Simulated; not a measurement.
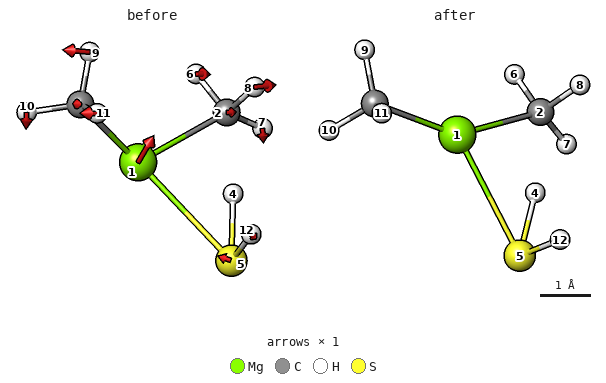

The structure of C₂H₈MgS before (left) and after (right) a constrained relaxation, at one scale. The red arrows give the displacements, at their true length.

The picture is a ball-and-stick view, seen from a free direction.

The reaction that was planned forms Mg1–S5, C2–H4 and breaks Mg1–C2, H4–S5 (atoms numbered from 1 in input order).

These are results of an electronic-structure code, RKS PBE0-D4/def2-SVP, not measurements. Set-up: held fixed: the distance between atoms 1 (Mg) and 5 (S), the distance between atoms 2 (C) and 4 (H), the distance between atoms 1 (Mg) and 2 (C), the distance between atoms 4 (H) and 5 (S), counting from 1; force threshold 0.04 eV/Å; at most 150 steps.

Q: Summarise the run.

A: The atom that moves furthest after the best rigid fit is the Mg atom (0.75 Å). Largest moves by element: Mg 0.75 Å, H 0.63 Å, S 0.31 Å, C 0.25 Å. Near-neighbour distances that change, for instance: H–S 1.330 → 1.351 Å, C–Mg 2.107 → 2.090 Å, C–H 1.088 → 1.104 Å. Among the angles between lasting bonds that change: C–Mg–C 116.8° → 150.3°, Mg–C–H 93.2° → 98.3°, Mg–C–H 116.5° → 111.4°. Over 6 geometry steps the energy falls by 7.03 kcal/mol. The largest force component left free by the constraints goes from 0.65 to 0.021 eV/Å. Cost: 13 s on 4 threads of Oxide Virtual Turin-like, with other jobs on the host.
